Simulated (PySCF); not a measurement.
## C5H16Si2: geometry relaxation

C5H16Si2 (SiHMe2(SiMe3)), SMILES [H][Si](C)(C)[Si](C)(C)C, computed with PBE0-D3(BJ)/def2-SVP geometry optimisation, gas phase (PySCF 2.14.0).

It belongs to a series of runs on one base structure; here: one ligand: Cl to SiMe3.

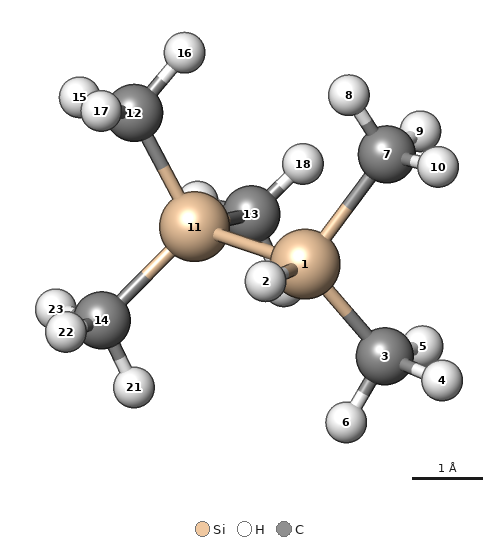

The structure as given in the input (ball-and-stick view, seen at a tilt; atoms are numbered from 1 in the order of the input). Bond lengths as drawn: C–H 1.03 to 1.19 Å, C–Si 1.81 to 1.99 Å, H–Si 1.46 Å and Si–Si 2.32 Å.

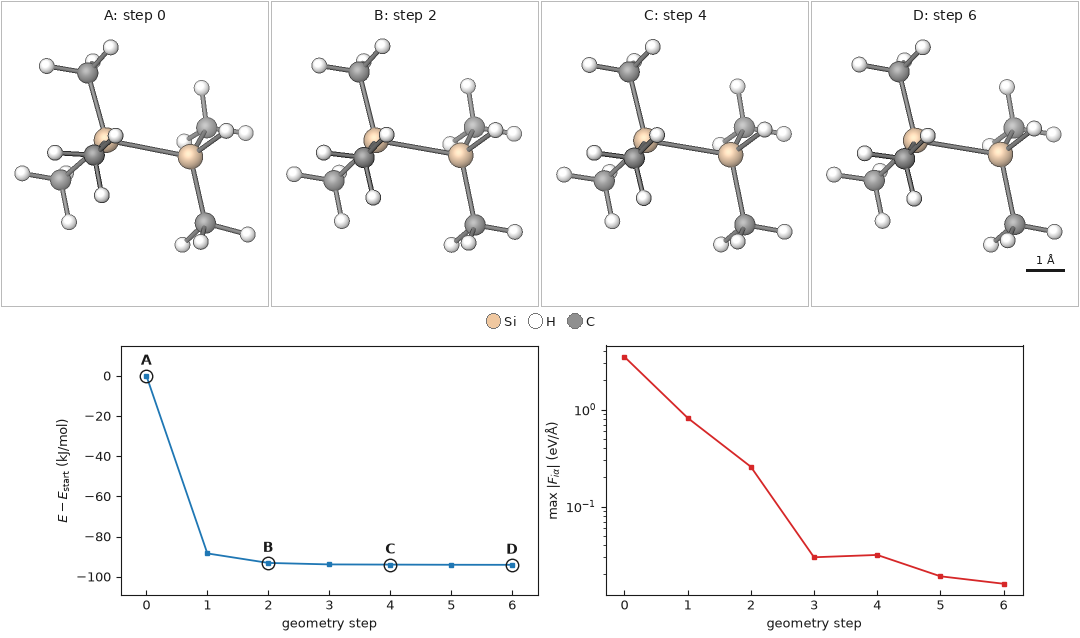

Frames of the relaxation (ball-and-stick view, seen at a tilt) above the curves, on which the letters mark them (steps are counted from 0).

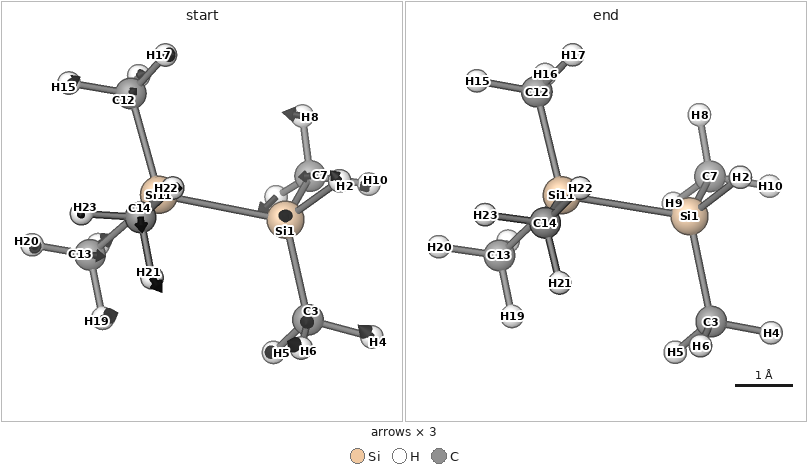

Before (left) and after (right) the relaxation, at one scale (ball-and-stick view, seen at a tilt). The black arrows give the displacements, magnified 3 times. The largest move after the best rigid fit is that of H9, 0.17 Å. By element the largest moves are H 0.17 Å, Si 0.11 Å, C 0.11 Å. Distances before and after: Si1–C7 1.985 → 1.891 Å, C3–H4 1.187 → 1.102 Å, Si1–C3 1.811 → 1.891 Å, Si11–C13 1.960 → 1.891 Å. Among the angles that change: H4–C3–H6 99.3° → 107.9°, Si1–C3–H4 118.1° → 111.4°, H2–Si1–C7 102.3° → 108.5°. Over 6 geometry steps the energy falls by 94.1 kJ/mol. The largest force component goes from 3.5 to 0.016 eV/Å. (Atoms are counted from 1 in the order of the input.)

The input and output of the run follow.

### The input
```
{"job": {"xc": "PBE0", "basis": "def2-SVP", "d3": "d3bj", "grid": 1, "maxiter": 40, "shake": 0.03, "kind": "geom"}, "charge": 0, "multiplicity": 1}
Si     0.705620     1.019480     0.755090
H      0.711900     1.181640     2.210750
C      2.378310     1.138530     0.070440
H      3.062930     2.042740     0.420670
H      2.460730     1.118290    -1.021230
H      2.990750     0.299320     0.436730
C     -0.197400     2.679890     0.147510
H     -1.188210     2.767230     0.529040
H     -0.306150     2.730370    -0.878520
H      0.298660     3.571550     0.490590
Si    -0.499120    -0.826720     0.019740
C     -2.333710    -0.707810     0.359630
C     -0.345600    -1.058170    -1.920550
C      0.135450    -2.379620     0.886990
H     -2.889630    -1.633140     0.005410
H     -2.797840     0.182460    -0.145420
H     -2.541770    -0.562060     1.395190
H     -0.676520    -0.229160    -2.440180
H      0.779490    -1.228700    -2.150680
H     -0.858490    -1.957890    -2.217620
H      1.195210    -2.528520     0.642430
H      0.082010    -2.381040     1.914920
H     -0.309370    -3.249020     0.467310
```

The first line tells a small driver script what to run in PySCF; the rest is the geometry in Å.

Launch command:
```bash
OMP_NUM_THREADS=2 python <driver script> task.json out
```

### The program's output
```
step   0  E = -778.36753159  max force = 0.068010
step   1  E = -778.40120859  max force = 0.015957
step   2  E = -778.40300963  max force = 0.005002
step   3  E = -778.40329294  max force = 0.000583
step   4  E = -778.40332827  max force = 0.000616
step   5  E = -778.40335933  max force = 0.000371
step   6  E = -778.40337175  max force = 0.000311
optimisation converged
```

### Trajectory as extended XYZ (Å, eV, eV/Å), 7 frames, from step=0 to step=6
```
23
Properties=species:S:1:pos:R:3:forces:R:3 step=0 energy=-21180.45937
Si    0.7056    1.0195    0.7551   -1.9446   2.2858  -0.7230
H     0.7119    1.1816    2.2107    0.1119  -0.2584   0.7213
C     2.3783    1.1385    0.0704    3.4972   1.1203   0.5340
H     3.0629    2.0427    0.4207   -1.7274  -1.3364  -0.5647
H     2.4607    1.1183   -1.0212   -0.2541  -0.0128  -0.2154
H     2.9907    0.2993    0.4367   -0.0060  -0.3199  -0.1225
C    -0.1974    2.6799    0.1475    0.8470  -1.6495   2.2473
H    -1.1882    2.7672    0.5290   -1.3165  -0.1413   0.6625
H    -0.3061    2.7304   -0.8785    0.0038   0.0344  -2.8485
H     0.2987    3.5715    0.4906    0.7502   0.5784   0.2598
Si   -0.4991   -0.8267    0.0197   -0.1458  -0.7120  -1.0277
C    -2.3337   -0.7078    0.3596   -0.9599   0.1065  -1.5001
C    -0.3456   -1.0582   -1.9205    3.3321  -1.7083   2.5564
C     0.1354   -2.3796    0.8870    1.3011   0.8353  -2.7543
H    -2.8896   -1.6331    0.0054    0.5973   0.8334   0.3128
H    -2.7978    0.1825   -0.1454    0.3172  -0.5893   0.1100
H    -2.5418   -0.5621    1.3952   -0.2391  -0.0218   1.3481
H    -0.6765   -0.2292   -2.4402   -0.9225   2.1333  -1.4173
H     0.7795   -1.2287   -2.1507   -1.5940   0.3150   0.1564
H    -0.8585   -1.9579   -2.2176   -0.5313  -0.5996  -0.2620
H     1.1952   -2.5285    0.6424    0.3268   0.1980  -0.0207
H     0.0820   -2.3810    1.9149   -0.4607   0.0628   2.8872
H    -0.3094   -3.2490    0.4673   -0.9830  -1.1539  -0.3396
23
Properties=species:S:1:pos:R:3:forces:R:3 step=1 energy=-21181.37577
Si    0.6767    1.0647    0.7354   -0.4658   0.6337  -0.1167
H     0.6929    1.1674    2.2347    0.0821  -0.1555   0.0115
C     2.4261    1.1116    0.0698    0.8205  -0.3787   0.0799
H     2.9971    1.9885    0.4072   -0.1658   0.2300   0.0640
H     2.4817    1.1035   -1.0296   -0.1913  -0.0191  -0.0332
H     3.0266    0.2501    0.4223   -0.2058  -0.0053  -0.0777
C    -0.2293    2.6292    0.1331   -0.0963  -0.1276   0.1417
H    -1.2564    2.6808    0.5366    0.1002  -0.0492  -0.0313
H    -0.3021    2.6576   -0.9660    0.0579   0.0323   0.0144
H     0.3035    3.5288    0.4815    0.0092   0.0104  -0.0932
Si   -0.5014   -0.8198    0.0059   -0.1272  -0.2550  -0.0299
C    -2.3472   -0.6741    0.3672   -0.0995   0.2984   0.1563
C    -0.3002   -1.0279   -1.8692    0.2976  -0.0408   0.3898
C     0.1658   -2.3720    0.8501    0.3793  -0.1039  -0.3333
H    -2.8749   -1.5730    0.0175   -0.0247  -0.0959  -0.0105
H    -2.7946    0.1930   -0.1462    0.0464  -0.0162  -0.0469
H    -2.5596   -0.5466    1.4422    0.0582  -0.0804  -0.0342
H    -0.6636   -0.1488   -2.4195   -0.0854  -0.0558  -0.0874
H     0.7655   -1.1710   -2.1050    0.0353   0.0426  -0.0977
H    -0.8288   -1.9384   -2.1909   -0.1216   0.0805  -0.1188
H     1.2406   -2.4920    0.6151   -0.0864   0.0610   0.0821
H     0.0677   -2.3529    1.9446   -0.1076  -0.0132   0.0150
H    -0.3290   -3.2693    0.4416   -0.1091   0.0077   0.1560
23
Properties=species:S:1:pos:R:3:forces:R:3 step=2 energy=-21181.42477
Si    0.6595    1.0839    0.7270   -0.1326   0.1157  -0.0041
H     0.6911    1.1479    2.2299    0.0135  -0.0595  -0.0103
C     2.4307    1.0899    0.0831    0.2572  -0.1084   0.0008
H     2.9773    1.9827    0.4247   -0.0330   0.0545   0.0083
H     2.4595    1.0835   -1.0183   -0.0590   0.0004   0.0033
H     3.0014    0.2125    0.4328   -0.0879   0.0193  -0.0106
C    -0.2355    2.6355    0.1191   -0.0348   0.0453  -0.0175
H    -1.2637    2.6826    0.5160    0.0631  -0.0102  -0.0299
H    -0.2944    2.6581   -0.9831    0.0150   0.0022   0.0851
H     0.2976    3.5403    0.4552   -0.0312  -0.0001  -0.0468
Si   -0.5014   -0.8242    0.0046   -0.0278  -0.1053   0.0669
C    -2.3460   -0.6682    0.3817   -0.0159   0.0635   0.0794
C    -0.2856   -1.0181   -1.8630    0.0428   0.0190   0.0582
C     0.1837   -2.3760    0.8390    0.0898  -0.0444  -0.0689
H    -2.8770   -1.5692    0.0362   -0.0296  -0.0248   0.0015
H    -2.7887    0.1996   -0.1320    0.0118   0.0087  -0.0196
H    -2.5412   -0.5505    1.4609    0.0394  -0.0295  -0.0506
H    -0.6655   -0.1416   -2.4129   -0.0151  -0.0662  -0.0039
H     0.7770   -1.1473   -2.1181    0.0367   0.0127  -0.0351
H    -0.8224   -1.9172   -2.2080   -0.0324   0.0501  -0.0552
H     1.2582   -2.4903    0.6152   -0.0361   0.0139   0.0390
H     0.0680   -2.3473    1.9349   -0.0226  -0.0012  -0.0619
H    -0.3253   -3.2769    0.4534   -0.0113   0.0443   0.0718
23
Properties=species:S:1:pos:R:3:forces:R:3 step=3 energy=-21181.43248
Si    0.6479    1.0920    0.7231   -0.0081  -0.0082   0.0027
H     0.6815    1.1337    2.2265   -0.0157  -0.0052  -0.0033
C     2.4302    1.0748    0.0927   -0.0225   0.0251  -0.0248
H     2.9730    1.9701    0.4346    0.0208  -0.0037  -0.0039
H     2.4489    1.0664   -1.0089    0.0047  -0.0013   0.0045
H     2.9774    0.1880    0.4470   -0.0035  -0.0077   0.0150
C    -0.2374    2.6461    0.1070    0.0300   0.0169  -0.0118
H    -1.2668    2.6938    0.4947    0.0002   0.0003  -0.0060
H    -0.2869    2.6618   -0.9942   -0.0018  -0.0143   0.0279
H     0.2910    3.5560    0.4344   -0.0113  -0.0029  -0.0046
Si   -0.5004   -0.8296    0.0044    0.0042  -0.0211  -0.0091
C    -2.3431   -0.6727    0.3923    0.0047  -0.0286  -0.0025
C    -0.2812   -1.0098   -1.8659   -0.0142   0.0128  -0.0091
C     0.1964   -2.3763    0.8368   -0.0102   0.0083   0.0178
H    -2.8816   -1.5725    0.0516   -0.0132   0.0093   0.0042
H    -2.7845    0.1978   -0.1180    0.0025   0.0056   0.0045
H    -2.5224   -0.5605    1.4732    0.0098   0.0032  -0.0045
H    -0.6720   -0.1346   -2.4097    0.0054  -0.0117   0.0183
H     0.7811   -1.1273   -2.1325   -0.0008   0.0032   0.0024
H    -0.8196   -1.9007   -2.2299    0.0029   0.0072  -0.0094
H     1.2707   -2.4884    0.6209    0.0025  -0.0067   0.0088
H     0.0723   -2.3386    1.9310    0.0067   0.0083  -0.0244
H    -0.3175   -3.2795    0.4671    0.0069   0.0113   0.0072
23
Properties=species:S:1:pos:R:3:forces:R:3 step=4 energy=-21181.43344
Si    0.6435    1.0928    0.7216    0.0155  -0.0137   0.0046
H     0.6712    1.1323    2.2250   -0.0116   0.0010   0.0008
C     2.4283    1.0705    0.0962   -0.0317   0.0216  -0.0047
H     2.9758    1.9636    0.4372    0.0103  -0.0116  -0.0054
H     2.4500    1.0578   -1.0052    0.0067  -0.0020   0.0013
H     2.9678    0.1811    0.4562    0.0067  -0.0051   0.0079
C    -0.2360    2.6469    0.1003    0.0141   0.0117  -0.0012
H    -1.2672    2.6960    0.4824   -0.0073   0.0026  -0.0017
H    -0.2808    2.6571   -1.0004   -0.0031  -0.0073  -0.0010
H     0.2904    3.5582    0.4258   -0.0024  -0.0007   0.0008
Si   -0.5007   -0.8312    0.0030    0.0011  -0.0074  -0.0186
C    -2.3423   -0.6776    0.3960    0.0047  -0.0250  -0.0072
C    -0.2834   -1.0046   -1.8679   -0.0138  -0.0003  -0.0113
C     0.2017   -2.3736    0.8373   -0.0051   0.0118   0.0122
H    -2.8851   -1.5756    0.0573   -0.0048   0.0081   0.0021
H    -2.7846    0.1947   -0.1105    0.0003   0.0047   0.0057
H    -2.5150   -0.5664    1.4778    0.0017   0.0054   0.0053
H    -0.6780   -0.1277   -2.4054    0.0030   0.0055   0.0100
H     0.7789   -1.1165   -2.1371   -0.0005   0.0015   0.0030
H    -0.8200   -1.8938   -2.2384    0.0049  -0.0003  -0.0016
H     1.2763   -2.4849    0.6232    0.0038  -0.0055   0.0013
H     0.0775   -2.3306    1.9307    0.0042   0.0072  -0.0009
H    -0.3111   -3.2789    0.4730    0.0032  -0.0024  -0.0016
23
Properties=species:S:1:pos:R:3:forces:R:3 step=5 energy=-21181.43429
Si    0.6366    1.0938    0.7191    0.0171   0.0000   0.0017
H     0.6517    1.1341    2.2226   -0.0046   0.0065   0.0017
C     2.4253    1.0621    0.1050   -0.0171  -0.0064   0.0145
H     2.9802    1.9513    0.4436   -0.0001  -0.0004  -0.0012
H     2.4552    1.0408   -0.9959    0.0030  -0.0017  -0.0021
H     2.9543    0.1703    0.4757    0.0069   0.0021  -0.0033
C    -0.2336    2.6484    0.0857   -0.0035  -0.0078   0.0068
H    -1.2684    2.7018    0.4577   -0.0044   0.0012   0.0024
H    -0.2697    2.6499   -1.0149   -0.0006   0.0025  -0.0191
H     0.2910    3.5612    0.4092    0.0062   0.0012   0.0031
Si   -0.5017   -0.8332   -0.0001   -0.0048   0.0045  -0.0187
C    -2.3414   -0.6866    0.4039    0.0021  -0.0044   0.0001
C    -0.2903   -0.9961   -1.8723   -0.0050  -0.0102  -0.0039
C     0.2117   -2.3679    0.8378    0.0062   0.0060  -0.0024
H    -2.8897   -1.5820    0.0680    0.0031   0.0010  -0.0017
H    -2.7869    0.1887   -0.0949   -0.0013   0.0012   0.0034
H    -2.5035   -0.5773    1.4875   -0.0035   0.0017   0.0065
H    -0.6911   -0.1157   -2.3987   -0.0006   0.0133  -0.0014
H     0.7719   -1.0987   -2.1459   -0.0017   0.0003   0.0022
H    -0.8232   -1.8838   -2.2512    0.0031  -0.0039   0.0044
H     1.2866   -2.4768    0.6234    0.0012  -0.0005  -0.0051
H     0.0900   -2.3163    1.9307   -0.0009   0.0029   0.0152
H    -0.2977   -3.2782    0.4820   -0.0008  -0.0091  -0.0030
23
Properties=species:S:1:pos:R:3:forces:R:3 step=6 energy=-21181.43463
Si    0.6328    1.0949    0.7174    0.0096  -0.0007   0.0011
H     0.6389    1.1394    2.2209   -0.0026   0.0068   0.0008
C     2.4243    1.0568    0.1130    0.0002  -0.0101   0.0160
H     2.9813    1.9454    0.4500   -0.0058   0.0009  -0.0012
H     2.4607    1.0296   -0.9876    0.0004  -0.0006  -0.0023
H     2.9489    0.1653    0.4909    0.0038   0.0033  -0.0048
C    -0.2311    2.6488    0.0741   -0.0072  -0.0080  -0.0004
H    -1.2681    2.7058    0.4397   -0.0001   0.0004   0.0025
H    -0.2611    2.6456   -1.0269    0.0006   0.0053  -0.0120
H     0.2936    3.5618    0.3969    0.0051   0.0013   0.0016
Si   -0.5031   -0.8335   -0.0018   -0.0055   0.0074  -0.0077
C    -2.3414   -0.6919    0.4104    0.0004   0.0052   0.0058
C    -0.2971   -0.9919   -1.8749   -0.0028  -0.0057   0.0000
C     0.2184   -2.3641    0.8367    0.0073   0.0000  -0.0063
H    -2.8911   -1.5868    0.0755    0.0042  -0.0018  -0.0027
H    -2.7904    0.1845   -0.0834   -0.0013  -0.0010   0.0010
H    -2.4978   -0.5847    1.4952   -0.0030  -0.0018   0.0024
H    -0.7020   -0.1099   -2.3957   -0.0011   0.0066  -0.0042
H     0.7646   -1.0895   -2.1515    0.0000  -0.0005   0.0007
H    -0.8279   -1.8798   -2.2559    0.0007  -0.0030   0.0043
H     1.2930   -2.4702    0.6191   -0.0003   0.0017  -0.0049
H     0.1004   -2.3084    1.9299   -0.0013   0.0000   0.0106
H    -0.2887   -3.2777    0.4860   -0.0014  -0.0057  -0.0003
```

### Results in brief

| quantity | value |
| --- | --- |
| outcome | converged |
| total energy | −778.403372 hartree |
| dipole moment | 0.62 D |
| point group | C1 |
| hardware | 2 CPU threads, shared host |
| wall time | 99 s (CPU time 4 min) |
| peak memory | 0.86 GiB |

Hardware: 2 threads of Intel Xeon Platinum 8259CL. The machine was shared with other jobs.
